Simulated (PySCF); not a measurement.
C9H9LaO6 (La(mal)3)

```xyz
25

La    0.0000    0.0000    0.0000
O     1.9865   -0.5141    1.3181
O     1.9865    0.5141   -1.3181
C     3.2492   -0.4521    1.1547
C     3.2492    0.4521   -1.1547
C     3.9178    0.0000    0.0000
H     3.8775   -0.7893    2.0073
H     3.8775    0.7893   -2.0073
H     5.0119    0.0000    0.0000
O    -0.5480    1.9774    1.3181
O    -1.4384    1.4633   -1.3181
C    -1.2331    3.0399    1.1547
C    -2.0161    2.5878   -1.1547
C    -1.9589    3.3929    0.0000
H    -1.2552    3.7527    2.0073
H    -2.6223    2.9633   -2.0073
H    -2.5059    4.3404    0.0000
O    -1.4384   -1.4633    1.3181
O    -0.5481   -1.9774   -1.3181
C    -2.0161   -2.5878    1.1547
C    -1.2331   -3.0399   -1.1547
C    -1.9589   -3.3929    0.0000
H    -2.6223   -2.9633    2.0073
H    -1.2552   -3.7527   -2.0073
H    -2.5059   -4.3404    0.0000
```

Core potentials replace the inner electrons of La.

Level of theory: RKS TPSS, La lcecp-1-SVP with ECP46, O def2-SVP, C def2-SVP, H def2-SVP; non-relativistic Hamiltonian with scalar-relativistic core potentials where named; density fitting (PySCF 2.14.0).

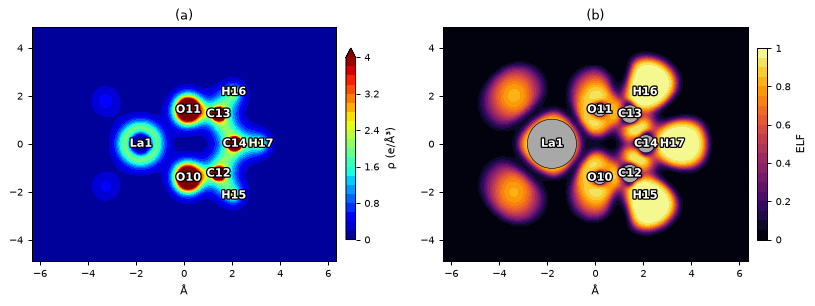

Figure 1. (a) electron density; (b) ELF on the plane of atoms O10, C12 and H15. Grey discs cover the atomic cores in the ELF map.

Question: Read the bonding off the picture.

Answer:
- The section cuts through La, O, C and H sites.
- C–O (1.27 Å): the density is about 2.8 e/Å³ at the midpoint; the ELF peaks at about 0.85 between the atoms: a short, strongly polar bond.
- C–C (1.41 Å): the density is about 2 e/Å³ at the midpoint; the ELF peaks at about 0.95 between the atoms; localised, covalent bonding.
- La–O (2.44 Å): ρ at the midpoint is about 0.4 e/Å³, with its minimum of 0.35 e/Å³ about 1.3 Å from La; the ELF is about 0.20 at the midpoint (a largely ionic contact).
- C–H (1.11 Å): ρ at the midpoint is about 2 e/Å³; the ELF climbs to about 1 towards the hydrogen, as it does in any bond to H: an ordinary covalent bond to hydrogen.

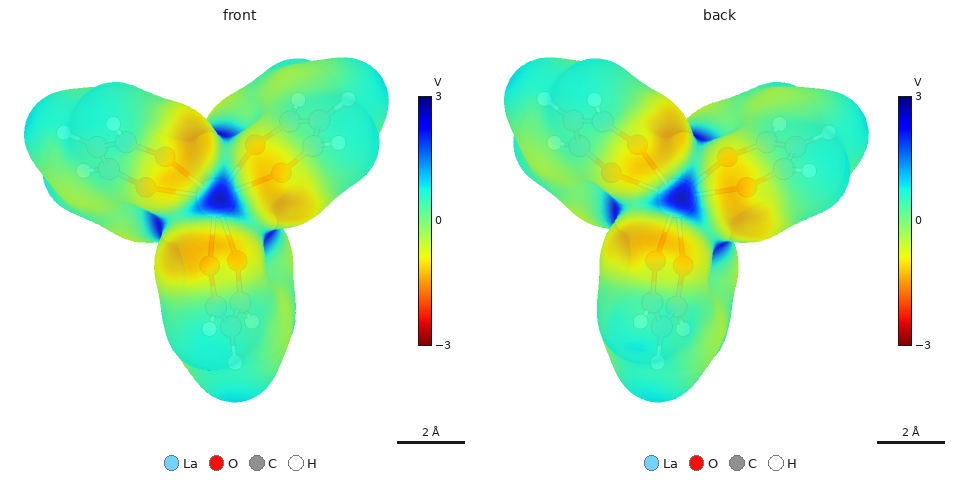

Figure 2. The molecular electrostatic potential painted on the density surface at 0.002 e/bohr³, seen from the front and from behind; red is negative and blue positive.

Question: Describe the electrostatic potential map.

Answer: The most negative region (about −1.3 V) lies over the O atoms, the most positive (about +2.2 V) over La1.

Question: What dipole moment does the calculation give?

Answer: Its dipole moment is zero.

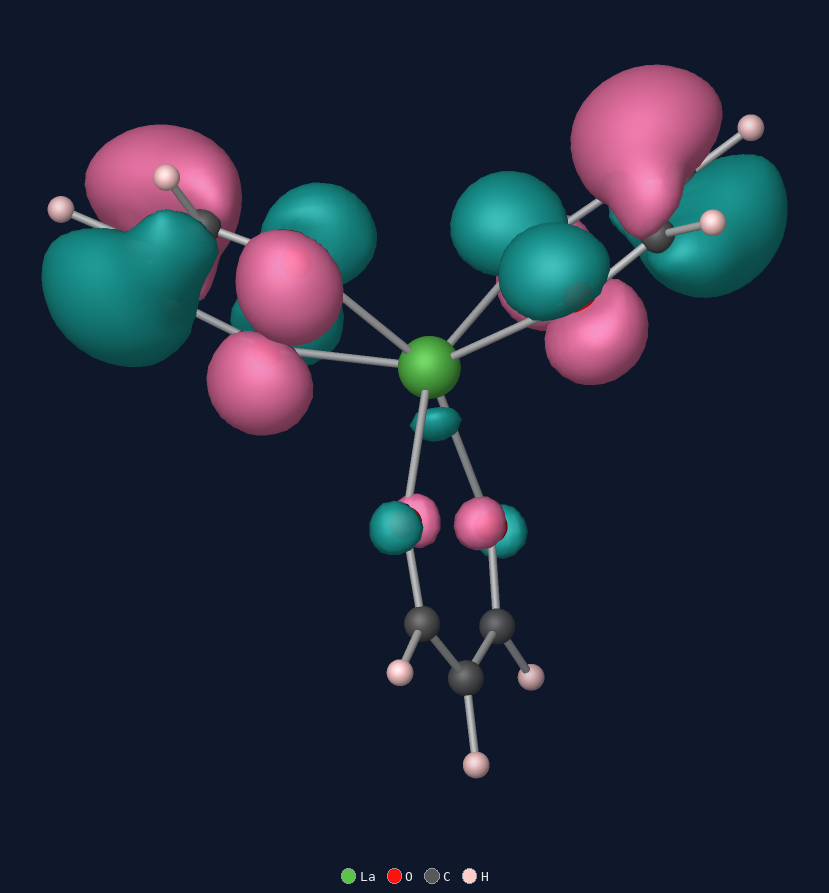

Figure 3. The HOMO−1 at ±0.08 Å⁻³ᐟ² (teal and pink are the two phases), seen across its widest extent.

Question: What is the character of this orbital?

Answer: By Hirshfeld shares it lies mainly on C22 (about 15 %), C14 (about 15 %), O18 (about 10 %), O19 (about 5 %), O10 (about 5 %) and O11 (about 5 %). It is one of a degenerate set, so its orientation is arbitrary. Its energy is −5.83 eV.

Timing: the PySCF run behind this (25 atoms in its input) needed 37 s of wall time on 8 threads of Arm Neoverse V1. The host was shared, so the time is rough.
